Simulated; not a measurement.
# Superlattices: AlGaAs2 by DFT and G0W0

How does the period move the gap in AlGaAs2, and do the levels of theory agree on it?

Method: PBEsol, HSE06 and G0W0, plane waves, PAW.

The structure was built from a prototype and need not be the compound's stable phase.

### 1. Starting point

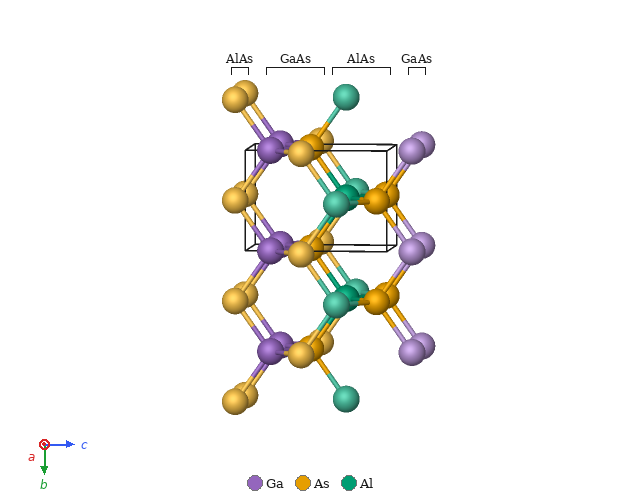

The starting structure, seen from the side, with the c axis across the page (gallium purple, arsenic orange, aluminium teal). 1×2×1 cells are drawn. Some periodic images of atoms are drawn too.

The structure was relaxed with PBEsol. The default PAW set here is soft_2. Its files were made with PBE.

### 2. AlGaAs2, (GaAs)1(AlAs)1 along [001]: PBEsol

Levels along a band path, at the cheap level, show where the edges lie and whether the meshes to come will hold them.

This step: DFT, PBEsol, plane waves, PAW.

File input.yaml:

```yaml
crystal:
  lattice:
    - [4.0128705491, 0.0, 0.0]
    - [0.0, 4.012877171, 0.0]
    - [0.0, 0.0, 5.6530816987]
  atoms:
    - { symbol: Ga, position: [0.0, 0.0, 0.1248676123] }
    - { symbol: As, position: [0.5, 0.0, 0.3750789282] }
    - { symbol: Al, position: [0.5, 0.5, 0.6248220763] }
    - { symbol: As, position: [0.0, 0.5, 0.8746038701] }
kpoints:
  mp_grid: { grid: [6, 6, 4] }
  band_path:
    path:
      - [[0.0, 0.0, 0.0], [0.5, 0.0, 0.0], [0.5, 0.5, 0.0], [0.0, 0.5, 0.0], [0.0, 0.0, 0.0], [0.0, 0.0, 0.5], [0.5, 0.0, 0.5], [0.5, 0.5, 0.5], [0.0, 0.5, 0.5], [0.0, 0.0, 0.5]]
      - [[0.5, 0.0, 0.0], [0.5, 0.0, 0.5]]
      - [[0.0, 0.5, 0.0], [0.0, 0.5, 0.5]]
      - [[0.5, 0.5, 0.0], [0.5, 0.5, 0.5]]
    npoints: 10
hamiltonian:
  xc: pbesol
scf:
  occupations: { method: fermi_dirac, width: 0.02 }
  n_extra_bands: 5
output:
  eigenvalues: true
  forces: true
  stress: true
  write_density: true
  write_potential: true
  elf: true
  volumetric_format: npy
```

The run is started by

```
$ dft run input.yaml --threads 3 --pin off --max-ram 92160MiB --backend cuda --events-out ev --progress --plain --runs-dir out --devices 1 --max-vram 13GiB  # rebuilt from the run's record
```

Numbers of over 12 decimals in the logs are rounded to 6 here.

The log of the run:

```text
scf.n_extra_bands = 5 over 23 filled bands (N_el = 46.0): the run solves 28 bands
GPUs: using 1 of 1 available (devices: 1).
Engine: dft, x86_64-unknown-linux-gnu
Pseudopotentials: kind: paw
Pseudopotential: Ga, paw, valence charge 13, recommended cutoff 420 eV (normal), Ga.paw
Pseudopotential: As, paw, valence charge 15, recommended cutoff 420 eV (normal), As.paw
Pseudopotential: Al, paw, valence charge 3, recommended cutoff 420 eV (normal), Al.paw
Functional definition: PBEsol
  exchange = pbesol_x
  correlation = pbesol_c
device memory: the entry about to start is reckoned to put 2.2 GiB on a device that reports 58.3 GiB free (of which the cap on the GPU budget leaves the run 13.0 GiB)
GPU FFT provider: cuFFT
GPU libraries: cuBLAS 13.8.2, cuFFT 12.4.0, cuSOLVER 12.3.4
Crystal: 4 atoms, lattice volume = 91.032 Å³
Basis set: ecut = 420 eV, 1787 PW (Γ), exchange–correlation on 54×54×80 points (8 copies of the dense FFT grid, shifted against one another)
Bands: 28, of which v1, the nominal top of the filled ones, is band 23 counted from 1 (22 counted from 0)
Symmetry: 4 space group operations
Space group: Pmm2 (ITA 25), of the structure as read, at distance tolerance 4.5e-5 Å
k-points: 48 of 144 (time reversal used)
Non-local potential: Ga, projectors of the file, l = 0: 2, l = 1: 2, l = 2: 3, l = 3: 1
Non-local potential: As, projectors of the file, l = 0: 2, l = 1: 2, l = 2: 3, l = 3: 1
Non-local potential: Al, projectors of the file, l = 0: 2, l = 1: 2, l = 2: 1
PAW form: soft (Blöchl's): semilocal exchange-correlation on the pseudo side does not see the compensation charge
PAW frozen core: Ga, regenerated for the run's functional, and the local potential with it (the file was generated under x = pbe(κ = 0.804, μ = 0.219515), c = pbe(β = 0.066725))
PAW frozen core: As, regenerated for the run's functional, and the local potential with it (the file was generated under x = pbe(κ = 0.804, μ = 0.219515), c = pbe(β = 0.066725))
PAW frozen core: Al, regenerated for the run's functional, and the local potential with it (the file was generated under x = pbe(κ = 0.804, μ = 0.219515), c = pbe(β = 0.066725))
PAW one-centre angular grid: Ga, 590 points (default); XC on 64 Gauss nodes
PAW one-centre angular grid: As, 590 points (default); XC on 64 Gauss nodes
PAW one-centre angular grid: Al, 110 points (default); XC on 64 Gauss nodes
Initial density: superposition of atomic densities (neutral atoms: chi_scale 0, normalization atom), corrected by the library's trained network
Initial wavefunctions: pseudopotential atomic-orbital guess
GPU buffer pool allocated for 29160 grid points (all kernels)
GPU transforms: local potential and band sums: pruned to the plane-wave sphere, on 27×27×40
Functional: x = pbesol(κ = 0.804, μ = 0.123457), c = pbesol(β = 0.046)
SCF iter   1: F=—  HF=-13895.277621 eV  |F-HF|=—  |Δ(HF+E_count)|=         —  Δρ=2.88e-3  dr2=1.28e-2  ethr=1.77e-3  ⟨swp⟩=7.3  Hψ=6148  notcnv=0
preconditioner: auto → Resta (q_TF=auto, 2.435 Å⁻¹)  ε∞=3.5  [insulator: Δε(μ)=0.991 eV  Ē_g=12.519 eV  σ=0.020 eV  W_gap=1.00  n_scr=20 (ndim 8)  ℏωp=19.8 eV  f_vac=0.036  D(μ)=0.00/eV (n_scr^D=0)  ε∞_Penn≈3.5]
SCF iter   2: F=—  HF=-13895.273139 eV  |F-HF|=—  |Δ(HF+E_count)|=   4.48e-3  Δρ=1.56e-3  dr2=3.60e-3  ethr=2.79e-5  ⟨swp⟩=2.9  Hψ=2975  notcnv=0
SCF iter   3: F=—  HF=-13895.272687 eV  |F-HF|=—  |Δ(HF+E_count)|=   4.51e-4  Δρ=4.87e-4  dr2=3.56e-4  ethr=7.83e-6  ⟨swp⟩=2.3  Hψ=2082  notcnv=0
SCF iter   4: F=—  HF=-13895.272752 eV  |F-HF|=—  |Δ(HF+E_count)|=   6.48e-5  Δρ=2.02e-4  dr2=5.06e-5  ethr=7.75e-7  ⟨swp⟩=2.0  Hψ=1968  notcnv=0
SCF iter   5: F=—  HF=-13895.272876 eV  |F-HF|=—  |Δ(HF+E_count)|=   1.24e-4  Δρ=1.09e-4  dr2=8.81e-6  ethr=1.10e-7  ⟨swp⟩=2.0  Hψ=1961  notcnv=0
SCF iter   6: F=—  HF=-13895.272886 eV  |F-HF|=—  |Δ(HF+E_count)|=   9.83e-6  Δρ=1.84e-5  dr2=2.87e-7  ethr=1.92e-8  ⟨swp⟩=2.0  Hψ=1961  notcnv=0
SCF iter   7: F=-13895.272886 eV  HF=-13895.272886 eV  |F-HF|=1.37e-8  |Δ(HF+E_count)|=   4.43e-7  Δρ=4.65e-6  dr2=1.56e-8  ethr=2.17e-10  ⟨swp⟩=8.3  Hψ=10568  notcnv=0
SCF 1 converged in 7 iterations: F = -13895.272886 eV  dr2 = 1.56e-8
[...]
device memory: the entry about to start is reckoned to put 1.3 GiB on a device that reports 58.1 GiB free (of which the cap on the GPU budget leaves the run 13.0 GiB)
NSCF: frozen V_eff on 124 k-points
SCF converged after 7 iterations
Free energy (F): -13895.272886 eV
Harris-Foulkes:  -13895.272886 eV  (|F-HF|=1.37e-8)
Internal energy: -13895.272886 eV  (E = F + TS)
E sigma→0 (E₀):  -13895.272886 eV
Fermi energy:    7.589155 eV
--- Per-component energies (eV) ---
  E_band       = -594.432667
  E_kinetic    = 345.865876
  E_local      = -6335.405577  (includes V_loc(G=0)·N_el)
  E_nonlocal   = -899.689608
  E_hartree    = 3247.414149
  E_xc         = -265.048069
  E_vxc        = -245.545088  (∫ρ·V_xc dr)
  E_paw        = -5991.302539  (= ΣΔE_a)
  E_vpaw       = 45.518609  (= ΣTr[D̂ρ^β])
  E_aug_tail   = -0.000126  (compensation charges beyond the density's cutoff)
  E_ewald      = -3999.921967
  E_core_change = 2.814974  (= ΣΔE_core)
  E_smearing   = -0.000000  (= −TS)
  E_closure    = 0.000000  (closes the sum)
  Σ components = -13895.272886   (vs F -13895.272886, Δ=0.00e0)
--- Forces (eV/Å), atoms counted from 1 ---
  atom   1  Ga     0.00000000     0.00000000    -0.00196093
  atom   2  As     0.00000000     0.00000000    -0.00071563
  atom   3  Al     0.00000000     0.00000000     0.00164112
  atom   4  As     0.00000000     0.00000000     0.00103458
  max |Σ_I F_I| component: 8.60e-7 eV/Å
--- Stress (GPa, compression-positive) ---
        0.000049       0.000000       0.000000
        0.000000      -0.000883       0.000000
        0.000000       0.000000      -0.001509
  P = ⅓ Tr σ = -0.0008 GPa (-0.008 kbar)
--- Band table (eV; the first three rows and the last of 48) ---
  k-point 0: bands = [... 19 lower, 4.6557, 7.0542, 7.0840, 7.0841, 8.0931, 8.4906, 9.1527, 11.0634, ... 1 higher]
  k-point 1: bands = [... 19 lower, 4.8901, 5.4410, 6.5126, 6.5128, 8.5383, 9.4242, 10.0376, 10.3863, ... 1 higher]
  k-point 2: bands = [... 19 lower, 5.4624, 5.4629, 5.6756, 5.6762, 9.0572, 9.4591, 10.5155, 10.5917, ... 1 higher]
  k-point 47: bands = [... 19 lower, 3.6416, 3.8193, 4.0016, 4.0017, 11.5014, 11.5022, 11.9003, 12.5089, ... 1 higher]
```

The job ended after 6.6 s (1 × NVIDIA H100 80GB HBM3 (shared by 6 runs) with 3 threads of AMD EPYC 7R13 (Zen 3), shared host; peak memory 0.96 GiB; 5.8 s of CPU time).

This step gave:

```yaml
pressure: -7.81e-4 GPa
filled_bands: 23
gap: 1.009 eV
valence_top_at: Γ
conduction_bottom_at: Γ
least_direct_gap: 1.009 eV
```

The gap is direct, at Γ.

Electronic bands along the path, in eV, zero at the top of the highest nominally filled band:

```csv
point,band 20,band 21,band 22,band 23,band 24,band 25,band 26,band 27
Γ,-2.43,-0.03,0.00,0.00,1.01,1.41,2.07,3.98
X,-3.11,-3.10,-1.08,-1.05,2.86,3.13,5.56,5.68
S,-2.42,-2.40,-2.40,-2.38,1.36,1.36,1.45,2.39
Y,-3.11,-3.10,-1.08,-1.05,2.86,3.13,5.56,5.68
Γ,-2.43,-0.03,0.00,0.00,1.01,1.41,2.07,3.98
Z,-1.62,-1.62,-1.41,-1.41,1.97,2.38,3.43,3.51
U,-1.02,-1.00,-0.95,-0.91,1.02,1.99,4.46,4.47
R,-3.44,-3.26,-3.08,-3.08,4.42,4.42,4.82,5.42
T,-1.02,-1.00,-0.95,-0.91,1.02,1.99,4.46,4.47
Z,-1.62,-1.62,-1.41,-1.41,1.97,2.38,3.43,3.51
jump to X,-3.11,-3.10,-1.08,-1.05,2.86,3.13,5.56,5.68
U,-1.02,-1.00,-0.95,-0.91,1.02,1.99,4.46,4.47
jump to Y,-3.11,-3.10,-1.08,-1.05,2.86,3.13,5.56,5.68
T,-1.02,-1.00,-0.95,-0.91,1.02,1.99,4.46,4.47
jump to S,-2.42,-2.40,-2.40,-2.38,1.36,1.36,1.45,2.39
R,-3.44,-3.26,-3.08,-3.08,4.42,4.42,4.82,5.42
```

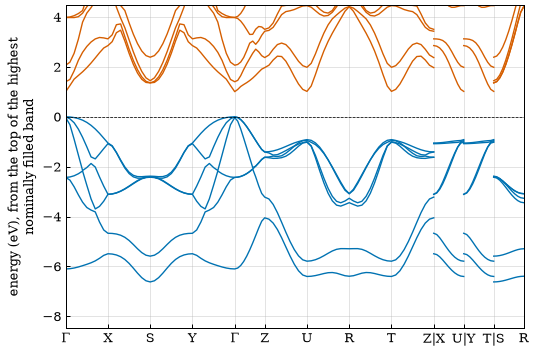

Electronic bands along the path; lines of filled and empty bands in two colours.

### 3. AlGaAs2, (GaAs)1(AlAs)1 along [001]: G0W0

G0W0 replaces the xc potential by the self-energy, built once from these orbitals. Only a window of levels is corrected, while the sums run over the empty bands that the input names.

This step: G0W0 on PBEsol, plane waves, PAW.

input.yaml, the sections that differ from step 2:

```yaml
kpoints:
  mp_grid: { grid: [4, 4, 4] }
scf:
  occupations: { method: fixed }
gw:
  n_empty_bands: 271
  ecut_chi: 120.0
  qp_bands: [v2, c2]
  qp_kpoints: band_edges
  screening: { model: contour_deformation }
# crystal, hamiltonian: as in step 2
# output: removed
```

The log of the run:

```text
GPUs: using 1 of 1 available (devices: 1).
[...]
GPU FFT provider: cuFFT
GPU libraries: cuBLAS 13.8.2, cuFFT 12.4.0, cuSOLVER 12.3.4
Crystal: 4 atoms, lattice volume = 91.032 Å³
Basis set: ecut = 420 eV, 1787 PW (Γ)
Bands: 28, of which v1, the nominal top of the filled ones, is band 23 counted from 1 (22 counted from 0)
Symmetry: 4 space group operations
[...]
k-points: 27 of 64 (time reversal used)
[...]
GPU buffer pool allocated for 29160 grid points (all kernels)
[...]
SCF iter   1: F=—  HF=-13895.186298 eV  |F-HF|=—  |Δ(HF+E_count)|=         —  Δρ=2.42e-3  dr2=8.55e-3  ethr=1.77e-3  ⟨swp⟩=4.0  Hψ=2786  notcnv=0  defer=73
[...]
SCF iter   7: F=-13895.182177 eV  HF=-13895.182177 eV  |F-HF|=1.23e-8  |Δ(HF+E_count)|=   4.00e-7  Δρ=3.74e-6  dr2=1.13e-8  ethr=2.17e-10  ⟨swp⟩=8.4  Hψ=3256  notcnv=0
SCF 1 converged in 7 iterations: F = -13895.182177 eV  dr2 = 1.13e-8
[...]
NSCF: frozen V_eff on 27 k-points, pencils in batches of 32, up to order 112
[...]
NSCF: frozen V_eff on 27 k-points
G₀W₀ screening: q 1/27
[... further progress lines ...]
SCF converged after 7 iterations
Free energy (F): -13895.182177 eV
[...]
Internal energy: -13895.182177 eV  (E = F + TS)
E sigma→0 (E₀):  -13895.182177 eV
Fermi energy:    7.099142 eV
[...]
--- Band table (eV; the first three rows and the last of 27) ---
  k-point 0: bands = [... 19 lower, 4.6665, 7.0656, 7.0990, 7.0991, 8.1015, 8.4938, 9.1597, 11.0666, ... 1 higher]
  k-point 1: bands = [... 19 lower, 4.9011, 5.4511, 6.5260, 6.5261, 8.5425, 9.4292, 10.0470, 10.3905, ... 1 higher]
  k-point 2: bands = [... 19 lower, 5.4737, 5.4742, 5.6877, 5.6884, 9.0613, 9.4631, 10.5213, 10.5988, ... 1 higher]
  k-point 26: bands = [... 19 lower, 3.6524, 3.8290, 4.0085, 4.0085, 11.5088, 11.5096, 11.9121, 12.5175, ... 1 higher]
--- G₀W₀: contour deformation, 7 samples at zero and on the imaginary axis and 1 off it, 64 q-points, 271 empty bands' worth ---
  eigenvalues of the whole cell's RPA ε∞ on this k-mesh (on a slab, of 1 + 4πα/V) = 17.2057, 20.6024, 20.6059; static W/v taken at q = 0 is 0.050077
  gw.qp_kpoints: band_edges: 10 of 27 stored k-points solved, in 1 pass; an edge of the gap read off the rows below is read off those points alone
    valence top: of the k-points left out ik 4 came nearest to being solved in a further pass, in band 23 (counted from 1, as in the quasiparticle table): it holds the edge there only if its correction is more favourable than any solved in that band by at least 0.565 eV; those differ by 0.090 eV
    conduction bottom: of the k-points left out ik 4 came nearest to being solved in a further pass, in band 24 (counted from 1, as in the quasiparticle table): it holds the edge there only if its correction is more favourable than any solved in that band by at least 0.584 eV; those differ by 0.318 eV
    ik  band        ε_KS         Σx   Σc(E_QP)       V_xc       Z   E_QP_lin       E_QP  E_QP is
     0    22      7.0990   -16.3656     1.2146   -14.6656  0.7596     6.6071     6.6136  root
     0    23      7.0991   -16.3654     1.2145   -14.6655  0.7596     6.6073     6.6138  root
     0    24      8.1015   -10.5024    -3.7698   -14.6510  0.7731     8.4837     8.4803  root
     0    25      8.4938    -6.4462    -3.7506   -10.2612  0.7769     8.5583     8.5582  root
     1    22      6.5260   -15.9193     1.3685   -14.0526  0.7547     6.0205     6.0279  root
     1    23      6.5261   -15.9191     1.3684   -14.0526  0.7547     6.0207     6.0281  root
     1    24      8.5425    -6.8354    -3.7747   -10.7253  0.7751     8.6580     8.6577  root
     1    25      9.4292    -7.4178    -4.0067   -11.5791  0.7693     9.5844     9.5839  root
[...]
24    22      4.6883   -15.4176     1.9934   -12.8817  0.7329     4.1346     4.1459  root
    24    23      4.7161   -15.3593     2.0949   -12.6888  0.7309     4.1276     4.1406  root
    24    24      8.4492    -6.1300    -3.7026    -9.8934  0.7796     8.5101     8.5101  root
    24    25      8.4505    -6.1292    -3.7028    -9.8929  0.7796     8.5114     8.5113  root
```

It took 23 s on 1 × NVIDIA H100 80GB HBM3 (shared by 6 runs) with 3 threads; peak memory 1.6 GiB.

Numbers from this step:

* bands summed: 294
* RPA ε∞ on this mesh (eigenvalues): 17.21, 20.60, 20.61
* plane waves in the screening matrix: 263
* q-points in the mesh: 64
* G0W0 gap on the mesh: 1.772 eV
* k of the valence top: 0, 0, 0
* k of the conduction bottom: 0, -0.5, -0.5
* starting gap on the mesh: 1.002 eV
* Z at the valence top: 0.7596
* Z at the conduction bottom: 0.7737
* least direct G0W0 gap on the computed points: 1.867 eV

The gap on the mesh goes from 1.00 eV to 1.77 eV, a correction of +0.77 eV. Between the two edge states, bare exchange in place of the xc potential would open the gap by 5.66 eV, and correlation takes back 4.90 eV.

### 4. AlGaAs2, (GaAs)1(AlAs)1 along [001]: HSE06

HSE06 mixes in a quarter of exact exchange at short range. Exchange couples all pairs of k points, which makes a full band path dear, so levels are read on the mesh and at chosen points.

This step: DFT, HSE06, plane waves, PAW.

File input.yaml:

```yaml
crystal:
  lattice:
    - [4.0128705491, 0.0, 0.0]
    - [0.0, 4.012877171, 0.0]
    - [0.0, 0.0, 5.6530816987]
  atoms:
    - { symbol: Ga, position: [0.0, 0.0, 0.1248676123] }
    - { symbol: As, position: [0.5, 0.0, 0.3750789282] }
    - { symbol: Al, position: [0.5, 0.5, 0.6248220763] }
    - { symbol: As, position: [0.0, 0.5, 0.8746038701] }
kpoints:
  mp_grid: { grid: [4, 4, 4] }
  band_path:
    path:
      - [0.0, 0.0, 0.0]
      - [0.5, 0.0, 0.0]
      - [0.5, 0.5, 0.0]
      - [0.0, 0.5, 0.0]
      - [0.0, 0.0, 0.5]
      - [0.5, 0.0, 0.5]
      - [0.5, 0.5, 0.5]
      - [0.0, 0.5, 0.5]
    npoints: 1
hamiltonian:
  xc: hse06
scf:
  occupations: { method: fixed }
  n_extra_bands: 5
output:
  eigenvalues: true
  write_density: true
  write_potential: true
  elf: true
  volumetric_format: npy
```

The log of the run:

```text
[...]
GPUs: using 1 of 1 available (devices: 1).
[...]
davidson cushion auto → on  (no smearing: the cushion is to keep the highest requested band from converging to the state above it; pin scf.eigensolver.cushion to override)
[...]
GPU FFT provider: cuFFT
GPU libraries: cuBLAS 13.8.2, cuFFT 12.4.0, cuSOLVER 12.3.4
Crystal: 4 atoms, lattice volume = 91.032 Å³
Basis set: ecut = 420 eV, 1787 PW (Γ)
Bands: 28, of which v1, the nominal top of the filled ones, is band 23 counted from 1 (22 counted from 0)
Symmetry: 4 space group operations
[...]
k-points: 27 of 64 (time reversal used)
[...]
GPU buffer pool allocated for 29160 grid points (all kernels)
[...]
SCF iter   1: F=—  HF=-14034.334729 eV  |F-HF|=—  |Δ(HF+E_count)|=         —  Δρ=1.40e-3  dr2=2.89e-3  ethr=1.77e-3  ⟨swp⟩=7.9  Hψ=3238  notcnv=0
[...]
hybrid SCF converged: 2 outer / 11 inner (+3 warm-up), last move |dexx| = 2.22e-6 eV, tail = 1.18e-7 eV
Stability not checked: this state was not tested for a lower state beside it, because the functional holds exact exchange (a hybrid, or Hartree-Fock), whose exchange loop this test does not read (fock_operator; see scf.lower_state_search)
Free energy (F): -14037.837607 eV
Frozen-core exchange: fock
[...]
Internal energy: -14037.837607 eV  (E = F + TS)
E sigma→0 (E₀):  -14037.837607 eV
Fermi energy:    6.774758 eV
[...]
--- Band table (eV; the first three rows and the last of 27) ---
  k-point 0: bands = [... 19 lower, 4.1290, 6.7701, 6.7702, 6.7748, 8.7251, 8.9063, 9.6563, 11.6184, ... 1 higher]
  k-point 1: bands = [... 19 lower, 4.3887, 5.1753, 6.1673, 6.1675, 8.9857, 9.9244, 10.6447, 10.9207, ... 1 higher]
  k-point 2: bands = [... 19 lower, 5.0177, 5.0185, 5.2604, 5.2613, 9.5498, 9.9281, 11.1243, 11.1798, ... 1 higher]
  k-point 26: bands = [... 19 lower, 3.1033, 3.2318, 3.4885, 3.4887, 12.0428, 12.0437, 12.6586, 13.2066, ... 1 higher]
```

Elapsed: 22 s, on 1 × NVIDIA H100 80GB HBM3 (shared by 6 runs) with 3 threads; peak memory 1.2 GiB.

This step gave:

```yaml
gap: 1.876 eV
valence_top_at: Γ
conduction_bottom_at: T
least_direct_gap: 1.950 eV
exact_exchange_fraction: 0.25
```

The gap stands +0.87 eV against PBEsol, and the conduction bottom moves to (0.000, 0.500, 0.500).

[end of part 1 of 4]

[Paths, hosts, dates, memory and timing lines, banners, echoed tables and standing remarks are left out of the program output.]

[Logs are printed without paths, hosts, clocks, repeated set-up lines and the standing remarks that a program may print on its own settings, such as how far it seeks lower states.]

[Runs of the session that timed out or met a known fault of the program may be left out.]

[Cells called generated may have been cut or substituted from an entry of the Crystallography Open Database or the Materials Project.]

[Hosts, paths, dates, database ids (printed as entryN), source tags and the programs' standing remarks are cut or masked in the printed files.]
